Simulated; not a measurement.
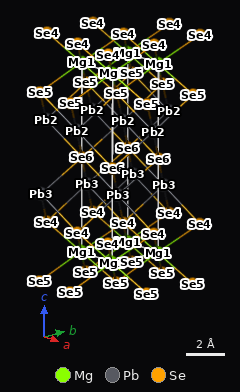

Solid MgPb$_{2}$Se$_{3}$ (built on the CaSm2S3-164 type type), before the relaxation. Style: ball-and-stick. Shown: the cell of the calculation, slightly off an axis.

Case: shaken.

Level of theory: DFT, PBEsol, plane waves, PAW.

The input:
```yaml
crystal:
  lattice:
    - [4.157758916, -0.0095305655, 0.0099369115]
    - [-2.0871331699, 3.5979921748, 0.0003378842]
    - [0.0246694753, 0.015211531, 10.3040112631]
  atoms:
    - { symbol: Mg, position: [-0.0041044337, -0.0109013027, 0.000258797] }
    - { symbol: Pb, position: [0.3340278582, 0.6700184627, 0.6758069553] }
    - { symbol: Pb, position: [0.6663723819, 0.339077224, 0.3195431882] }
    - { symbol: Se, position: [0.342285121, 0.6789788318, 0.1368974083] }
    - { symbol: Se, position: [0.6558452424, 0.3186403546, 0.8578289771] }
    - { symbol: Se, position: [0.0126140225, -0.0027383932, 0.4984265253] }
kpoints:
  mp_grid: { grid: [6, 6, 2] }
hamiltonian:
  xc: pbesol
scf:
  occupations: { method: fermi_dirac, width: 0.05 }
relax:
  f_tol: 0.01
  cell: {}
  max_steps: 120
```

Run as
```bash
dft run input.yaml --threads 2 --pin off --max-ram 2211MiB --backend cpu --events-out ev --progress --plain --runs-dir out
```

Question: Where does the relaxation end?

Answer: Over 3 accepted moves (4 points after the start) the energy falls by 3.4 meV per atom. Largest force component: 0.2 eV/Å at the start, 0.002 eV/Å at the end. Pressure: 0.22 GPa at the start and −0.01 GPa at the end. At 1 point the geometry stayed and the basis and grid were re-selected for the new cell (energy shift of less than 0.05 meV per atom at most each time). The largest move relative to the cell is that of Se5, 0.054 Å roughly along [1 1 0]. Largest moves by element: Se 0.054 Å, Mg 0.041 Å, Pb 0.035 Å. The drawn cell changes as follows: a 4.158 → 4.157 Å (0.0 %), b 4.160 → 4.157 Å (−0.1 %), c 10.304 → 10.315 Å (+0.1 %), β 89.7° → 90.0°, γ 120.2° → 120.0°; the volume changes by +0.3 %. Near-neighbour distances that change, for instance: Pb3–Se6 3.095 → 3.017 Å, Mg1–Se4 2.732 → 2.797 Å, Pb2–Se5 2.996 → 3.055 Å, Mg1–Se4 (another image) 2.854 → 2.798 Å. Bond angles that change, for instance: Pb2–Se6–Pb3 177.3° → 180.0°, Se4–Mg1–Se4 98.4° → 96.0°, Mg1–Se4–Mg1 98.4° → 96.0°. The space group (tolerance 0.01 Å) goes from P1 (No. 1) to P-3m1 (No. 164).

History of the run:

```
step  E − E(0), meV/atom  largest force component, eV/Å  pressure, GPa  volume, Å³/atom                      note
   0                0.00                         0.2029           0.22           25.656                          
   1               -2.21                         0.1619          -0.10           25.777                          
   2               -3.36                         0.0392          -0.06           25.749                          
   3               -3.42                         0.0020          -0.01           25.722                          
   4               -3.42                         0.0020          -0.01           25.722  same geometry, new basis
```

Final geometry:

```xyz
6
Lattice="4.1566 0.0000 0.0000 -2.0783 3.5997 0.0000 0.0000 0.0001 10.3148" Properties=species:S:1:pos:R:3 pbc="T T T"
Mg   -2.0711    3.5956   10.2957
Pb    0.0071    2.3956    6.9671
Pb    2.0854    1.1958    3.3094
Se    0.0074    2.3957    1.4188
Se    2.0858    1.1958    8.8569
Se   -2.0709    3.5956    5.1380
```

After the run, drawn alike:

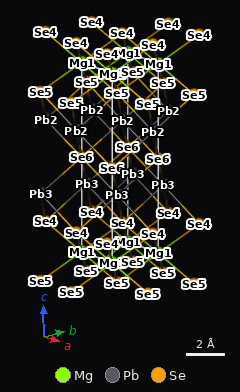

The PBEsol relaxation behind this (6 atoms in its input) took 39 s (wall time) on 2 threads of Intel Xeon Platinum 8488C (Sapphire Rapids), with a peak memory of 0.63 GiB. The host was shared, and the program was a development build.
